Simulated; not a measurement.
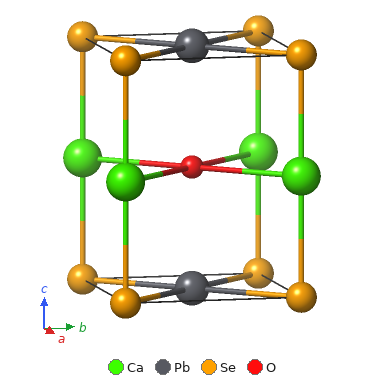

System: CaPbSeO, space group P4/mmm (No. 123) (cell built by us, not taken from a database). The picture shows the cell.

Structure:
```yaml
crystal:
  lattice:
    - [4.11031, 0.00000, 0.00000]
    - [0.00000, 4.11031, 0.00000]
    - [0.00000, 0.00000, 5.55891]
  atoms:
    - { symbol: Ca, position: [0.00000, 0.00000, 0.50000] }
    - { symbol: Pb, position: [0.50000, 0.50000, 0.00000] }
    - { symbol: Se, position: [0.00000, 0.00000, 0.00000] }
    - { symbol: O, position: [0.50000, 0.50000, 0.50000] }
```

How it was computed, with an electronic-structure code: elastic stress-strain coefficients at zero temperature from small strains of the given cell, Voigt order xx yy zz yz xz xy, Cartesian axes of the cell vectors; plane waves with PAW datasets, Γ-centred k mesh. Level: PBE, no spin polarisation.

- wave cutoff: 420 eV
- k mesh: 10×10×6
- occupations: fixed
- ions: relaxed
- strain amplitude: 0.002

Predict the Young's modulus as a surface whose radius and colour give its value in each direction.

Over all directions E runs from 64 to 128 GPa, a ratio of 2.0. E is 79 GPa along x, 79 GPa along y and 128 GPa along z, and 72 GPa along the body diagonal x + y + z. The Hill averages are K = 58 GPa and G = 33 GPa, Poisson's ratio 0.26; K/G = 1.74.

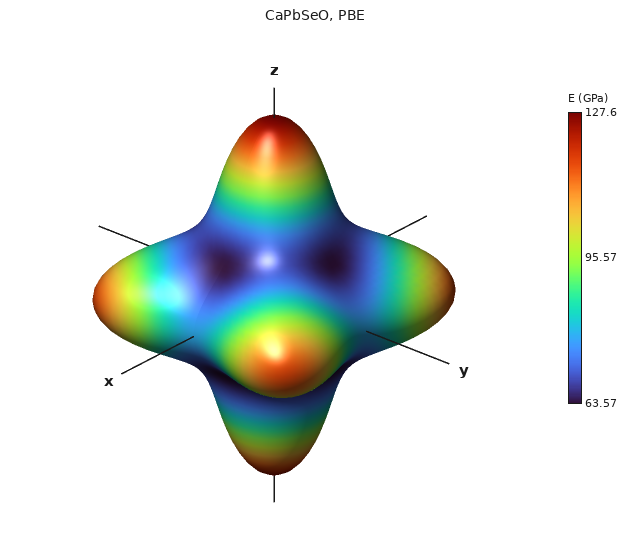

Caveats: a crossing between the sampled k points may be missed; cell is a saddle point at the zone centre.

Cost: the PBE elastic-constant run behind this (4 atoms in its input) took 95 s on one thread (processor not recorded). The program was a development build.
